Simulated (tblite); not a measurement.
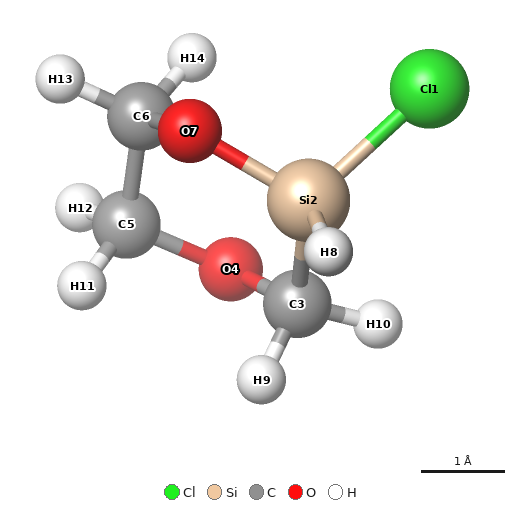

C3H7ClO2Si, before the relaxation. Style: ball-and-stick. Shown at a tilt.

Method: GFN2-xTB geometry optimisation, gas phase in tblite.

```xyz
14

Cl    2.4067    1.4836   -1.1071
Si    1.5064    0.4041    0.3731
C     0.8159   -1.2168   -0.2926
O    -0.5113   -1.1244   -0.9029
C    -1.4355   -0.3964   -0.0606
C    -1.0251    1.0869    0.0800
O     0.1715    1.2883    0.8637
H     2.4780    0.2139    1.5024
H     0.7494   -1.9464    0.5203
H     1.4757   -1.6326   -1.0464
H    -1.5122   -0.8898    0.9065
H    -2.4155   -0.4531   -0.5557
H    -1.8289    1.6316    0.6021
H    -0.8758    1.5506   -0.9051
```

> Predict the outcome.

Cl1 moves most after the best rigid fit: 0.41 Å. By element the largest moves are Cl 0.41 Å, H 0.40 Å, O 0.31 Å, C 0.08 Å, Si 0.05 Å. Some distances before and after: Si2–O7 1.675 → 1.622 Å, Si2–H8 1.502 → 1.454 Å, O4–C5 1.447 → 1.402 Å, C6–O7 1.445 → 1.406 Å. Among the angles between lasting bonds that change: Si2–O7–C6 115.3° → 125.3°, O7–Si2–H8 111.2° → 104.2°, Si2–C3–O4 115.2° → 109.4°. Among other motions, torsion angles change about Si2–O7 by about 20°, C6–O7 by about 20°. After 74 geometry steps the energy has fallen by 26.6 kJ/mol. The run took 0.49 s on 1 thread of Intel(R) Xeon(R) 6975P-C (shared host).

History of the run:

```json
{"step": "0", "E − E(0), kJ/mol": "0.00"}
{"step": "1", "E − E(0), kJ/mol": "-9.90"}
{"step": "2", "E − E(0), kJ/mol": "-13.67"}
{"step": "3", "E − E(0), kJ/mol": "-15.73"}
{"step": "4", "E − E(0), kJ/mol": "-18.04"}
{"step": "5", "E − E(0), kJ/mol": "-19.28"}
{"step": "6", "E − E(0), kJ/mol": "-20.23"}
{"step": "7", "E − E(0), kJ/mol": "-20.86"}
{"step": "8", "E − E(0), kJ/mol": "-21.48"}
{"step": "9", "E − E(0), kJ/mol": "-22.00"}
{"step": "10", "E − E(0), kJ/mol": "-22.53"}
{"step": "13", "E − E(0), kJ/mol": "-23.70"}
{"step": "17", "E − E(0), kJ/mol": "-24.36"}
{"step": "20", "E − E(0), kJ/mol": "-24.81"}
{"step": "23", "E − E(0), kJ/mol": "-25.45"}
{"step": "27", "E − E(0), kJ/mol": "-25.86"}
{"step": "30", "E − E(0), kJ/mol": "-25.97"}
{"step": "34", "E − E(0), kJ/mol": "-26.10"}
{"step": "37", "E − E(0), kJ/mol": "-26.21"}
{"step": "40", "E − E(0), kJ/mol": "-26.27"}
{"step": "44", "E − E(0), kJ/mol": "-26.31"}
{"step": "47", "E − E(0), kJ/mol": "-26.32"}
{"step": "50", "E − E(0), kJ/mol": "-26.34"}
{"step": "54", "E − E(0), kJ/mol": "-26.40"}
{"step": "57", "E − E(0), kJ/mol": "-26.43"}
{"step": "61", "E − E(0), kJ/mol": "-26.46"}
{"step": "64", "E − E(0), kJ/mol": "-26.50"}
{"step": "67", "E − E(0), kJ/mol": "-26.53"}
{"step": "71", "E − E(0), kJ/mol": "-26.56"}
{"step": "74", "E − E(0), kJ/mol": "-26.56"}
```

The structure at the end:

```xyz
14

Cl    2.7478    1.2971   -0.9848
Si    1.5049    0.4227    0.3252
C     0.8226   -1.2350   -0.3494
O    -0.4715   -1.0217   -0.9116
C    -1.3611   -0.3827   -0.0358
C    -1.0839    1.1163    0.0759
O     0.2084    1.3668    0.5696
H     2.1120    0.3052    1.6409
H     0.7459   -1.9959    0.4399
H     1.4136   -1.6603   -1.1604
H    -1.3040   -0.8374    0.9642
H    -2.3606   -0.5360   -0.4489
H    -1.7934    1.5826    0.7652
H    -1.1813    1.5778   -0.9124
```

After the run, drawn alike:

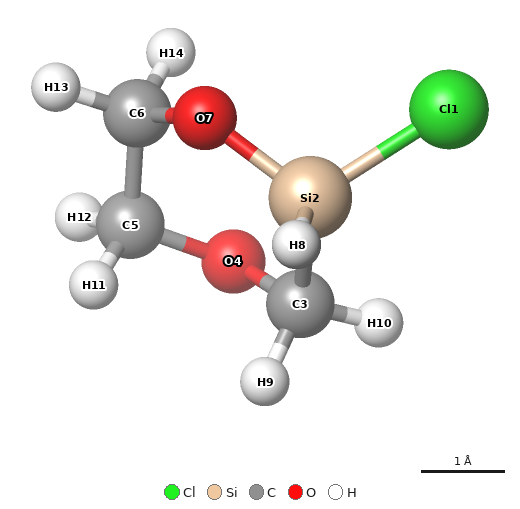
